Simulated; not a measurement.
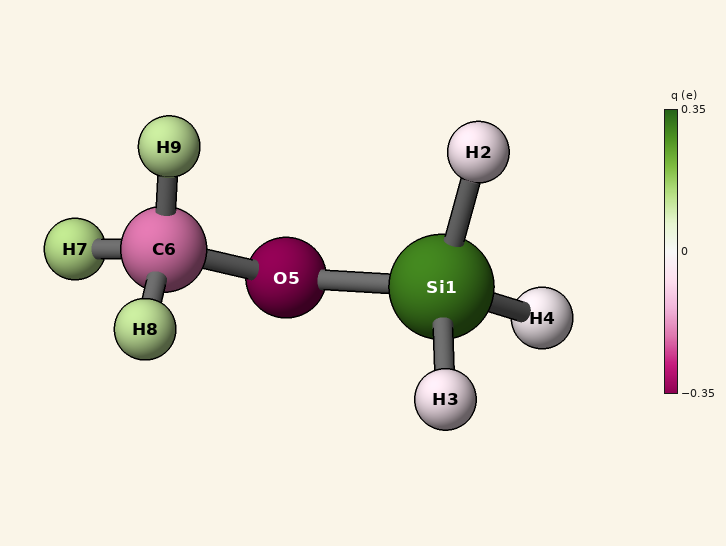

Atoms are coloured by their Mulliken charges. Computed geometry: PBE0-D4/def2-TZVP optimisation. Method: RKS PBE0-D4/def2-TZVP.

**Which atom carries the highest charge (most positive or least negative)?**

Si1 (0.30 e).

**And the lowest?**

O5 (−0.35 e).

Give the Mulliken charges atom by atom.

```
atom  value (e)
 Si1       0.30
  H2      −0.04
  H3      −0.04
  H4      −0.03
  O5      −0.35
  C6      −0.21
  H7       0.13
  H8       0.12
  H9       0.12
```

Mulliken values depend strongly on the basis set and can even reverse the polarity of a bond.

Timing: the PBE0-D4/def2-TZVP vibrational analysis behind this (9 atoms in its input) took 36 s of wall time on 4 threads of Arm Neoverse V2. The host was shared, and the program was a development build.
